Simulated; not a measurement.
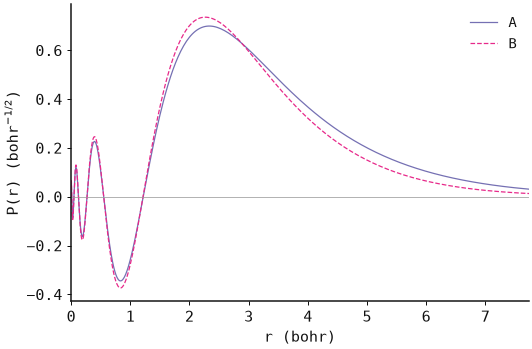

Two charge states of hassium were computed: Hs in [Rn] 5f14 6d6 7s2 (high spin); Hs⁺ in [Rn] 5f14 6d5 7s2 (high spin). Computed with the in-house radial solver: scalar-relativistic Kohn-Sham, exchange-only PBE, spin-polarised, spherical densities, finite nucleus.

The plot shows P(r) = r R(r) of the 7s up orbital in both runs (large components where relativistic).

Assign A and B.

A is Hs in [Rn] 5f14 6d6 7s2 (high spin) (⟨r⟩ = 2.76 bohr, eigenvalue −7.73 eV); B is Hs⁺ in [Rn] 5f14 6d5 7s2 (high spin) (⟨r⟩ = 2.59 bohr, eigenvalue −15.9 eV). Fewer electrons screen less, so the orbital shrinks.

Of two timed runs behind this, the shorter needed 0.43 s of wall time and the longer 0.48 s, on one thread (processor not recorded).
